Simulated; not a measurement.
CH$_{6}$FNOSi

Input

```
crystal:
  periodic: [false, false, false]
  atoms:
    - {symbol: C, position_ang: [-0.722449, 2.923171, -0.717852]}
    - {symbol: F, position_ang: [-1.677809, 1.429346, 2.908097]}
    - {symbol: "N", position_ang: [-0.823744, 2.189906, 0.531508]}
    - {symbol: O, position_ang: [-2.867589, 3.594109, 1.747724]}
    - {symbol: Si, position_ang: [-2.217645, 2.090159, 1.523087]}
    - {symbol: H, position_ang: [-0.820011, 2.283718, -1.616013]}
    - {symbol: H, position_ang: [-1.521904, 3.679043, -0.765673]}
    - {symbol: H, position_ang: [0.237357, 3.463838, -0.796145]}
    - {symbol: H, position_ang: [-0.075755, 1.522670, 0.694841]}
    - {symbol: H, position_ang: [-3.354272, 1.260857, 1.073578]}
    - {symbol: H, position_ang: [-2.240970, 4.292084, 1.977196]}
basis:
  gaussian: {orbitals: def2-TZVPD}
hamiltonian: {xc: pbe0}
output: {forces: true, orbitals: {seedname: orbitals}}
```

Launched as:

```sh
dft run input.yaml --threads 2 --pin off --max-ram 4350MiB --events-out events.jsonl --progress --plain --runs-dir runs
```

Geometry: B3LYP-D3(BJ)/def2-SVP.

Theory: isolated molecule in a Gaussian basis; Kohn-Sham density functional theory, functional PBE0.

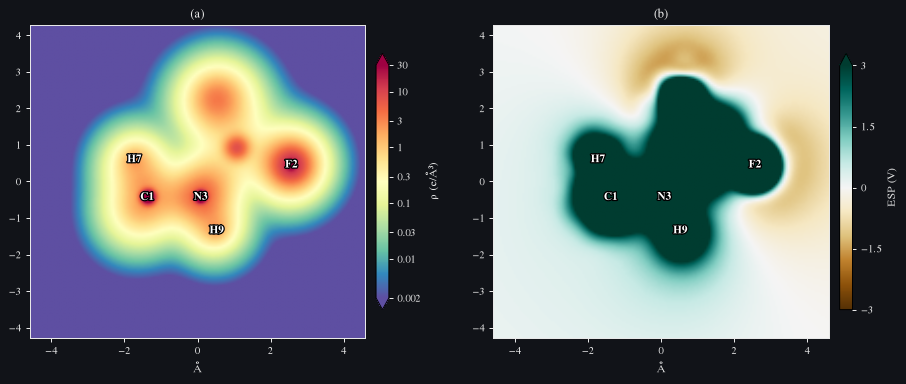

Figure 1. (a) electron density; (b) molecular electrostatic potential on the plane of atoms C1, N3 and H9.

**What do the fields say about this system?**

- Atoms in the plane: C, F, N and H.
- C–N (1.45 Å): ρ is about 1.9 e/Å³ halfway.
- N–H (1.02 Å): ρ is about 2.8 e/Å³ halfway.
- C–H (1.10 Å): ρ is about 2 e/Å³ halfway.
- In this plane, outside the dense part of the molecule, the potential is most negative (−1.5 V) near O4, which lies off the plane.

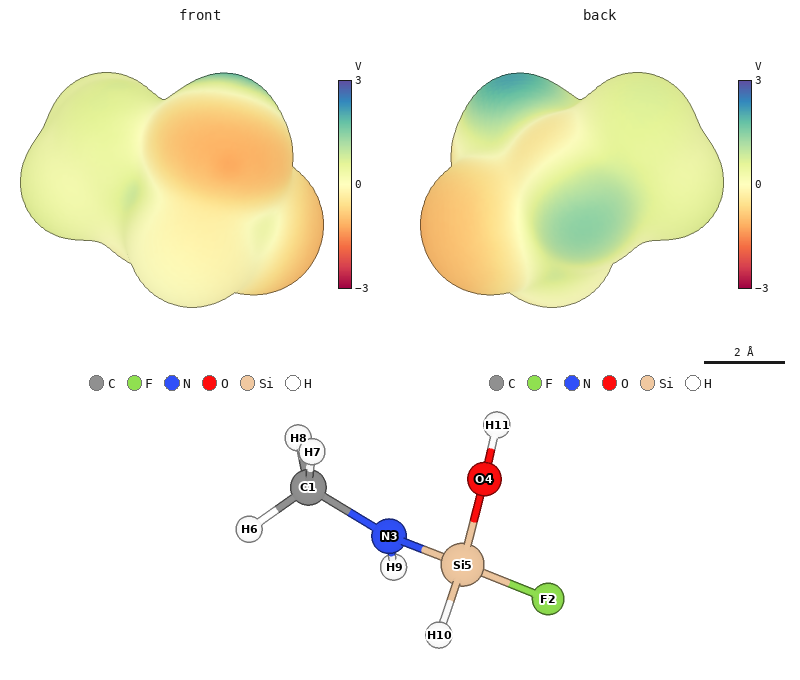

Figure 2. The electrostatic potential painted on the density surface at 0.001 e/bohr³, seen from the front and from behind; the colour scale runs from red (negative) to blue (positive). The bare structure is drawn below in the same view.

**Describe the electrostatic potential map.**

The most negative region (about −1.1 V, or −25 kcal/mol for a unit charge) lies over O4, the most positive (about +2.0 V, or +46 kcal/mol for a unit charge) over H11. O4 is a likely acceptor of a hydrogen bond.

**What dipole moment does the calculation give?**

Its dipole moment is 2.63 D.

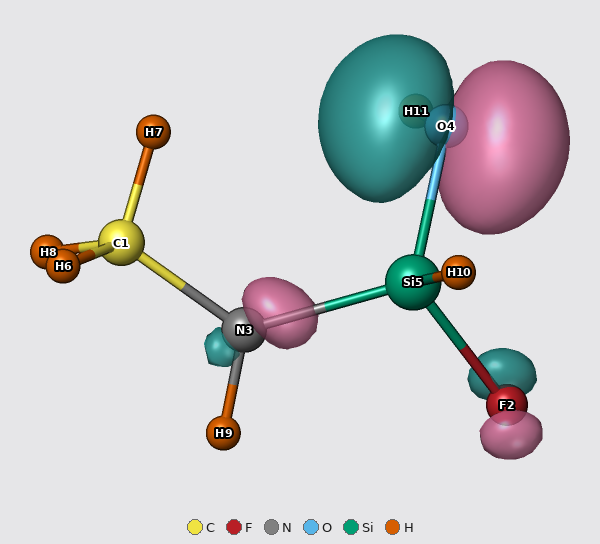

Figure 3. The HOMO−1 at ±0.2 Å⁻³ᐟ² (teal and pink are the two phases), seen at a tilt.

**Describe this orbital and give its energy.**

Its weight (Hirshfeld) is mainly on O4 (about 75 %); largely a lone pair of O4. Its energy is −9.77 eV.

Run time: the run behind this (11 atoms in its input) took 32 s (wall time) on 2 threads of AMD EPYC (Zen 3). The host was shared, and the program was a development build.
